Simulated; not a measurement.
# Mending a geometry relaxation on GePH$_{3}$Cl$_{3}$F

System: GePH$_{3}$Cl$_{3}$F.
Method of run 1: RKS PBE0-D4/def2-SVP.

The run did not end well. The input holds or restrains some coordinates. Text and figures count atoms from 1; the logs count them from 0 in places.

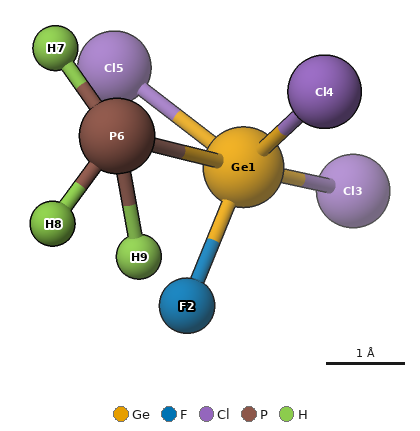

The input geometry (ball-and-stick view, seen at a tilt; atoms are numbered from 1 in the order of the input). Sticks mark near contacts. Bond lengths as drawn: Cl–Ge 2.22 Å, F–Ge 2.03 Å, Ge–P 2.57 Å and H–P 1.42 to 1.68 Å.

Input file, run 1:
```yaml
crystal:
  periodic: [false, false, false]
  atoms:
    - { symbol: Ge, position_ang: [0.0, 0.0, 0.0] }
    - { symbol: F, position_ang: [0.0, 0.0, 2.03] }
    - { symbol: Cl, position_ang: [2.0935, 0.0, -0.7393] }
    - { symbol: Cl, position_ang: [-1.0456, 1.8115, -0.7393] }
    - { symbol: Cl, position_ang: [-1.0456, -1.8115, -0.7393] }
    - { symbol: P, position_ang: [-2.4389, 0.0, 0.8104] }
    - { symbol: H, position_ang: [-3.2053, -0.8853, 0.0071] }
    - { symbol: H, position_ang: [-2.4887, -0.4268, 2.1638] }
    - { symbol: H, position_ang: [-1.1956, 0.0, 1.9332] }
basis:
  gaussian: { orbitals: def2-SVP }
hamiltonian:
  xc: pbe0
  dispersion: d4
relax:
  f_tol: 0.15
  max_steps: 25
  restrain:
    - { distance: [0, 5], at: 2.27, k: 30.0 }
    - { distance: [8, 1], at: 0.92, k: 30.0 }
    - { distance: [0, 1], at: 2.88, k: 30.0 }
    - { distance: [8, 5], at: 2.62, k: 30.0 }
```

Launched with:
```bash
dft run input.yaml --threads 4 --pin off --max-ram 5120MiB --backend cpu --events-out ev --progress --plain --runs-dir out
```

Hardware: 4 threads of Arm Neoverse V1, 24 GiB of memory available, shared host.

Output, shortened to warnings, some set-up lines, iterations and results (run 1):
```
Error: geometry relaxation did not converge after 25 steps: max|allowed force component| = 4.44e-1 eV/Å without the restraints, 1.94e-1 eV/Å with the forces of `relax.restrain` added, the figure compared with `relax.f_tol` (threshold 1.5e-1). Raise `relax.max_steps` over both its present limit and 25, loosen `relax.f_tol`, or start from a geometry closer to equilibrium; or lower a very stiff …
[...]
mean field evaluation 1: about -106087.2785 eV, gradient 3.5e1 eV
mean field evaluation 2: about -106077.4095 eV, gradient 6.8e1 eV
mean field evaluation 4: about -106089.9514 eV, gradient 3.6e0 eV
mean field evaluation 8: about -106090.0039 eV, gradient 4.3e-1 eV
mean field evaluation 16: about -106090.0045 eV, gradient 1.4e-4 eV
[... 22 lines ...]
relax step  21: F+E_penalty+E_count = -106095.29172606 eV  Δ(F+E_penalty+E_count) = -3.053e-2 eV  max|allowed force component| = 5.606e-1 eV/Å  E_restraint = 0.00676703 eV  …
relax step  22: F+E_penalty+E_count = -106095.33296354 eV  Δ(F+E_penalty+E_count) = -4.124e-2 eV  max|allowed force component| = 4.546e-1 eV/Å  E_restraint = 0.00439184 eV  …
relax step  23: F+E_penalty+E_count = -106095.36591613 eV  Δ(F+E_penalty+E_count) = -3.295e-2 eV  max|allowed force component| = 4.394e-1 eV/Å  E_restraint = 0.00350907 eV  …
relax step  24: F+E_penalty+E_count = -106095.37550997 eV  Δ(F+E_penalty+E_count) = -9.594e-3 eV  max|allowed force component| = 4.708e-1 eV/Å  E_restraint = 0.00324823 eV  …
relax step  25: F+E_penalty+E_count = -106095.37833756 eV  Δ(F+E_penalty+E_count) = -2.828e-3 eV  max|allowed force component| = 4.435e-1 eV/Å  E_restraint = 0.00308978 eV  …
  distance Ge 0 - P 5 = 2.2828 Å
  distance H 8 - F 1 = 0.9233 Å
  distance Ge 0 - F 1 = 2.8851 Å
  distance H 8 - P 5 = 2.6223 Å
[...]
```

**Diagnose this run and give a change of the input that cures it.**

The run did not converge: “geometry relaxation did not converge after 25 steps: max|allowed force component| = 4.44e-1 eV/Å without the restraints, 1.94e-1 eV/Å with the forces of `relax.restrain` added, the figure compared with `relax.f_tol` (threshold 1.5e-1). Raise `relax.max_steps` over both its present limit and 25, loosen `relax.f_tol`, or start from a geometry closer to equilibrium …” Its last values aren't those of a finished run.

A run of the same system that converges differs from this input as follows (lines with − go, lines with + come):
```diff
-    - { distance: [0, 5], at: 2.27, k: 30.0 }
-    - { distance: [8, 1], at: 0.92, k: 30.0 }
-    - { distance: [0, 1], at: 2.88, k: 30.0 }
-    - { distance: [8, 5], at: 2.62, k: 30.0 }
+    - { distance: [0, 5], at: 3.47, k: 30.0 }
+    - { distance: [8, 1], at: 2.12, k: 30.0 }
+    - { distance: [0, 1], at: 1.68, k: 30.0 }
+    - { distance: [8, 5], at: 1.42, k: 30.0 }
+output:
+  orbitals: {}
```

Output, shortened to warnings, some set-up lines, iterations and results (run 2):
```
[...]
mean field evaluation 1: about -106087.2785 eV, gradient 3.5e1 eV
mean field evaluation 2: about -106077.4095 eV, gradient 6.8e1 eV
mean field evaluation 4: about -106089.9514 eV, gradient 3.6e0 eV
mean field evaluation 8: about -106090.0039 eV, gradient 4.3e-1 eV
mean field evaluation 16: about -106090.0045 eV, gradient 1.4e-4 eV
[... 10 lines ...]
relax step   9: F+E_penalty+E_count = -106095.31183089 eV  Δ(F+E_penalty+E_count) = -3.644e-2 eV  max|allowed force component| = 1.009e0 eV/Å  E_restraint = 0.01612645 eV  …
relax step  10: F+E_penalty+E_count = -106095.31932687 eV  Δ(F+E_penalty+E_count) = -7.496e-3 eV  max|allowed force component| = 9.010e-1 eV/Å  E_restraint = 0.01373590 eV  …
relax step  11: F+E_penalty+E_count = -106095.32519245 eV  Δ(F+E_penalty+E_count) = -5.866e-3 eV  max|allowed force component| = 8.139e-1 eV/Å  E_restraint = 0.02685913 eV  …
mean field evaluation 96: about -106095.0113 eV, gradient 1.2e-4 eV
relax step  12: F+E_penalty+E_count = -106095.32492796 eV  Δ(F+E_penalty+E_count) = -5.601e-3 eV  max|allowed force component| = 8.965e-1 eV/Å  E_restraint = 0.01580325 eV  …
  distance Ge 0 - P 5 = 3.4937 Å
  distance H 8 - F 1 = 2.1216 Å
  distance Ge 0 - F 1 = 1.7021 Å
  distance H 8 - P 5 = 1.4201 Å
1326 factors; integrals over basis functions are off by at most 7.3e-4 eV
mean field -106095.01129149 eV, -3898.9197511806 hartree, gradient 1.2e-5 eV, S^2 0.000000; 1 other end points of the search recorded, 0 dependent functions left out
the calculation of the forces begins
reference -106095.01131609 eV, -3898.9197520847 hartree; 55, 55 occupied and 78, 78 virtual orbitals, 1326 factors
Total energy: -106095.32495256 eV, -3898.9312780126 hartree
Atom 0 at     0.282836    -0.006334    -0.149599 Å, force     0.544669    -0.054742    -0.896489 eV/Å
Atom 1 at     0.473226     0.023045     1.541543 Å, force     0.188413     0.038909     0.557034 eV/Å
Atom 2 at     2.242126     0.142272    -0.953263 Å, force    -0.002122    -0.006661     0.018496 eV/Å
Atom 3 at    -0.839435     1.649490    -0.829630 Å, force    -0.009488     0.007856     0.009586 eV/Å
Atom 4 at    -0.546948    -1.865511    -0.730942 Å, force     0.001214    -0.021589    -0.012224 eV/Å
Atom 5 at    -2.848313     0.251650     1.378656 Å, force    -0.686249     0.062653     0.286224 eV/Å
Atom 6 at    -2.888177    -0.702769     0.319624 Å, force     0.007361     0.003370     0.021035 eV/Å
Atom 7 at    -3.595030    -0.595608     2.258818 Å, force     0.013907     0.022299    -0.024439 eV/Å
Atom 8 at    -1.606485    -0.208335     1.891394 Å, force    -0.057704    -0.052096     0.040777 eV/Å
Dipole moment:    -0.001926    -0.152732    -0.136314 e Å
```

The two runs side by side:

| quantity | run 1 | run 2 |
| --- | --- | --- |
| outcome | not converged | converged |
| total energy (hartree) | – | −3898.931278 |
| largest force (eV/Å) | – | 1.050 |
| basis functions | – | 133 |
| wall time (shared host) | 82 s | 43 s |
